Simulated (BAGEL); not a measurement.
# One shape, several levels: triplet CF+

We compute a comparison of 5 runs (UHF/3-21G, ROHF/6-31G*, UHF/6-31G*, ROHF/aug-cc-pVTZ, UHF/aug-cc-pVTZ) of triplet CF+. 

The results are computed with BAGEL 1.2.2.

2 further runs of the same task are left out: 2 set aside as unsound or not needed.

### Step 1. Starting point

The species is CF+ (2 atoms), meant as a triplet with charge +1. As SMILES of the parent species, `[C+]F`. The coordinates come from a PBE0-D4/def2-TZVP relaxation. That shape belongs to the parent species and isn't relaxed for this state.

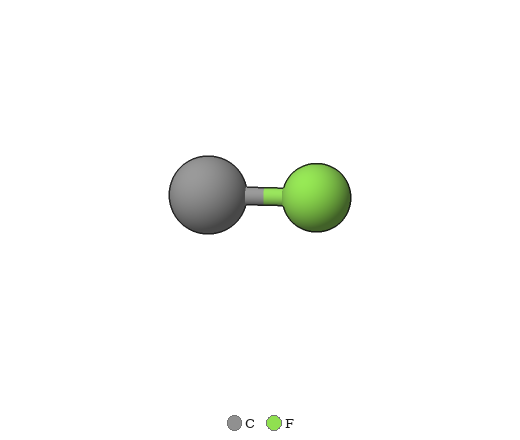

The structure, seen from a chosen angle (carbon grey, fluorine green).

### Step 2. A single-point energy at UHF/3-21G (density fitting with cc-pvqz-jkfit) (run 1)

Contents of input.json:

```json
{ "bagel" : [

{
  "title" : "molecule",
  "basis" : "3-21g",
  "df_basis" : "cc-pvqz-jkfit",
  "angstrom" : "true",
  "geometry" : [
    { "atom" : "C", "xyz" : [       0.492270,      -0.160830,       0.253170 ] },
    { "atom" : "F", "xyz" : [      -0.492270,       0.160830,      -0.253170 ] }
  ]
},

{
  "title" : "uhf",
  "charge" : 1,
  "nopen" : 2
},

{
  "title" : "print",
  "file" : "orbitals.molden",
  "orbitals" : "true"
}

]}
```

Launch:

```
$ BAGEL_NUM_THREADS=1 BAGEL input.json > input.out
```

The program printed:

```text
* using 1 threads per process

  ===============================================================
  ===============================================================

  *** Geometry ***

  { "atom" : "C", "xyz" : [      0.930255,     -0.303925,      0.478422 ] },
  { "atom" : "F", "xyz" : [     -0.930255,      0.303925,     -0.478422 ] },

  Number of auxiliary basis functions:      212

  Since a DF basis is specified, we compute 2- and 3-index integrals:
    o Being stored without compression. Storage requirement is 0.001 GB

  Number of basis functions:       18
  Number of electrons      :       15

    * METHOD: MOLECULE                             0.03

  *** Open-shell HF ***

  === Nuclear Repulsion ===
    24.7859488034

      * DIIS with orbital gradients will be used.

  === UHF iteration (3-21g) ===
      0       -135.83638093          0.07947952           0.00
      1       -135.92527130          0.04715792           0.00
      2       -135.93723879          0.03082422           0.00
      3       -135.94245560          0.00482008           0.00
      4       -135.94366969          0.00143834           0.00
      5       -135.94389259          0.00056140           0.00
      6       -135.94397044          0.00017596           0.00
      7       -135.94398257          0.00006623           0.00
      8       -135.94398507          0.00001244           0.00
      9       -135.94398520          0.00000563           0.00
     10       -135.94398521          0.00000121           0.00
     11       -135.94398521          0.00000051           0.00
     12       -135.94398521          0.00000025           0.00
     13       -135.94398521          0.00000008           0.00
     14       -135.94398521          0.00000002           0.00
     15       -135.94398521          0.00000000           0.00
    * SCF iteration converged.

    * S^2 (UHF) is 2.0168

    * Permanent dipole moment:
           (   -1.086147,     0.354856,    -0.558596) a.u.

    * METHOD: UHF                                  0.05

    * METHOD: PRINT                                0.00

  ===============================================================
```

Wall time 0.56 s (1 thread of AMD EPYC 7R43 (Zen 3), shared host); peak memory 0.14 GiB.

### Step 3. A single-point energy at ROHF/6-31G(d) (density fitting with cc-pvqz-jkfit, spherical functions) (run 2)

Contents of calc.json:

```json
{ "bagel": [

{
  "title": "molecule",
  "basis": "6-31gs.json",
  "df_basis": "cc-pvqz-jkfit",
  "angstrom": "true",
  "geometry": [
    { "atom": "C", "xyz": [       0.492270,      -0.160830,       0.253170 ] },
    { "atom": "F", "xyz": [      -0.492270,       0.160830,      -0.253170 ] }
  ]
},

{ "title": "rohf", "charge": 1, "nopen": 2 },

{ "title": "print", "file": "orbitals.molden", "orbitals": "true" }

]}
```

The basis set 6-31G* is read from a file made from the Basis Set Exchange's data (not shown).

Launch:

```
$ BAGEL_NUM_THREADS=1 BAGEL calc.json > calc.out
```

The program printed:

```text
* using 1 threads per process

  ===============================================================
  ===============================================================

  *** Geometry ***

  { "atom" : "C", "xyz" : [      0.930255,     -0.303925,      0.478422 ] },
  { "atom" : "F", "xyz" : [     -0.930255,      0.303925,     -0.478422 ] },

  Number of auxiliary basis functions:      212

  Since a DF basis is specified, we compute 2- and 3-index integrals:
    o Being stored without compression. Storage requirement is 0.001 GB

  Number of basis functions:       28
  Number of electrons      :       15

    * METHOD: MOLECULE                             0.03

  *** Open-shell HF ***

  === Nuclear Repulsion ===
    24.7859488034

      * DIIS with orbital gradients will be used.

  === ROHF iteration (6-31gs.json) ===
      0       -136.58229404          0.07116155           0.00
      1       -136.67689273          0.04338764           0.00
      2       -136.69508147          0.02784770           0.00
      3       -136.70611857          0.00390292           0.00
      4       -136.70690254          0.00089631           0.00
      5       -136.70707390          0.00024578           0.00
      6       -136.70710938          0.00007370           0.00
      7       -136.70710842          0.00001326           0.00
      8       -136.70710864          0.00000303           0.00
      9       -136.70710892          0.00000061           0.00
     10       -136.70710892          0.00000017           0.00
     11       -136.70710893          0.00000005           0.00
     12       -136.70710893          0.00000001           0.00
     13       -136.70710893          0.00000000           0.00
    * SCF iteration converged.

    * S^2 (ROHF) is 2.0000

    * Permanent dipole moment:
           (   -0.995614,     0.325278,    -0.512035) a.u.

    * METHOD: ROHF                                 0.07

    * METHOD: PRINT                                0.00

  ===============================================================
```

Wall time 0.56 s (1 thread of AMD EPYC 7R43 (Zen 3), shared host); peak memory 0.14 GiB.

Run 3 isn't shown in full; the table further down has it.

### Step 4. A single-point energy at ROHF/aug-cc-pVTZ (density fitting with cc-pvqz-jkfit) (run 4)

Contents of input.json:

```json
{ "bagel" : [

{
  "title" : "molecule",
  "basis" : "aug-cc-pvtz.json",
  "df_basis" : "cc-pvqz-jkfit",
  "angstrom" : true,
  "geometry" : [
    { "atom" : "C", "xyz" : [    0.492270,   -0.160830,    0.253170 ] },
    { "atom" : "F", "xyz" : [   -0.492270,    0.160830,   -0.253170 ] }
  ]
},
{ "title" : "rohf", "charge" : 1, "nopen" : 2 },
{ "title" : "print", "file" : "orbitals.molden", "orbitals" : true }

]}
```

The basis set aug-cc-pVTZ is read from a file made from the Basis Set Exchange's data (not shown).

Launch:

```
$ BAGEL_NUM_THREADS=1 BAGEL input.json > input.out
```

The program printed:

```text
* using 1 threads per process

  ===============================================================
  ===============================================================

  *** Geometry ***

  { "atom" : "C", "xyz" : [      0.930255,     -0.303925,      0.478422 ] },
  { "atom" : "F", "xyz" : [     -0.930255,      0.303925,     -0.478422 ] },

  Number of auxiliary basis functions:      212

  Since a DF basis is specified, we compute 2- and 3-index integrals:
    o Being stored without compression. Storage requirement is 0.014 GB

  Number of basis functions:       92
  Number of electrons      :       15

    * METHOD: MOLECULE                             0.07

  *** Open-shell HF ***

  === Nuclear Repulsion ===
    24.7859488034

      * DIIS with orbital gradients will be used.

  === ROHF iteration (aug-cc-pvtz.json) ===
      0       -136.60173794          0.03774492           0.03
      1       -136.71027361          0.02823605           0.03
      2       -136.74098767          0.01760135           0.03
      3       -136.76352674          0.00228081           0.03
      4       -136.76451557          0.00062179           0.04
      5       -136.76474476          0.00014599           0.03
      6       -136.76478238          0.00004905           0.03
      7       -136.76478644          0.00001311           0.03
      8       -136.76478617          0.00000132           0.04
      9       -136.76478648          0.00000020           0.04
     10       -136.76478645          0.00000007           0.03
     11       -136.76478645          0.00000003           0.03
     12       -136.76478645          0.00000001           0.03
    * SCF iteration converged.

    * S^2 (ROHF) is 2.0000

    * Permanent dipole moment:
           (   -0.963801,     0.314884,    -0.495674) a.u.

    * METHOD: ROHF                                 0.51

    * METHOD: PRINT                                0.04

  ===============================================================
```

Wall time 1.1 s (1 thread of AMD EPYC 7R43 (Zen 3), shared host); peak memory 0.14 GiB.

### Step 5. A single-point energy at UHF/aug-cc-pVTZ (density fitting with cc-pvqz-jkfit) (run 5)

input.json: that of step 4 with these lines changed.

```diff
@@ -12,4 +12,12 @@
 },
-{ "title" : "rohf", "charge" : 1, "nopen" : 2 },
-{ "title" : "print", "file" : "orbitals.molden", "orbitals" : true }
+{
+  "title" : "uhf",
+  "charge" : 1,
+  "nopen" : 2
+},
+{
+  "title" : "print",
+  "file" : "orbitals.molden",
+  "orbitals" : true
+}
```

The basis set aug-cc-pVTZ is read from a file made from the Basis Set Exchange's data (not shown).

Launch:

```
$ BAGEL_NUM_THREADS=1 BAGEL input.json > input.out
```

The program printed:

```text
* using 1 threads per process

  ===============================================================
  ===============================================================

  *** Geometry ***

  { "atom" : "C", "xyz" : [      0.930255,     -0.303925,      0.478422 ] },
  { "atom" : "F", "xyz" : [     -0.930255,      0.303925,     -0.478422 ] },

  Number of auxiliary basis functions:      212

  Since a DF basis is specified, we compute 2- and 3-index integrals:
    o Being stored without compression. Storage requirement is 0.014 GB

  Number of basis functions:       92
  Number of electrons      :       15

    * METHOD: MOLECULE                             0.07

  *** Open-shell HF ***

  === Nuclear Repulsion ===
    24.7859488034

      * DIIS with orbital gradients will be used.

  === UHF iteration (aug-cc-pvtz.json) ===
      0       -136.60173794          0.03774492           0.03
      1       -136.71629728          0.02748282           0.04
      2       -136.74666685          0.01689592           0.05
      3       -136.76635670          0.00208331           0.03
      4       -136.76777678          0.00066582           0.04
      5       -136.76800861          0.00023640           0.03
      6       -136.76808457          0.00009474           0.04
      7       -136.76810428          0.00003958           0.03
      8       -136.76811021          0.00000899           0.04
      9       -136.76811085          0.00000339           0.03
     10       -136.76811097          0.00000091           0.04
     11       -136.76811097          0.00000049           0.04
     12       -136.76811097          0.00000015           0.04
     13       -136.76811097          0.00000005           0.04
     14       -136.76811097          0.00000002           0.03
     15       -136.76811097          0.00000001           0.04
    * SCF iteration converged.

    * S^2 (UHF) is 2.0112

    * Permanent dipole moment:
           (   -0.950835,     0.310648,    -0.489006) a.u.

    * METHOD: UHF                                  0.68

    * METHOD: PRINT                                0.04

  ===============================================================
```

It took 1.3 s on 1 thread of AMD EPYC 7R43 (Zen 3), shared host; peak memory 0.14 GiB.

### Step 6. All runs side by side

| run | level | energy (Eh) | ⟨S²⟩ | wall time |
| --- | --- | --- | --- | --- |
| 1 | UHF/3-21G (density fitting with cc-pvqz-jkfit) | -135.943985 | 2.017 | 0.56 s |
| 2 | ROHF/6-31G* (density fitting with cc-pvqz-jkfit, spherical functions) | -136.707109 | 2.000 | 0.56 s |
| 3 | UHF/6-31G* (density fitting with cc-pvqz-jkfit, spherical functions) | -136.710414 | 2.011 | 0.6 s |
| 4 | ROHF/aug-cc-pVTZ (density fitting with cc-pvqz-jkfit) | -136.764786 | 2.000 | 1.1 s |
| 5 | UHF/aug-cc-pVTZ (density fitting with cc-pvqz-jkfit) | -136.768111 | 2.011 | 1.3 s |

### Step 7. Summary of results

| quantity | value |
| --- | --- |
| run 5: total energy | -136.76811 Eh |
| run 5: ⟨S²⟩ | 2.011 |

In words: Over the runs the total energy spans 22.426 eV. All runs together took 4.1 s, the longest 1.3 s.
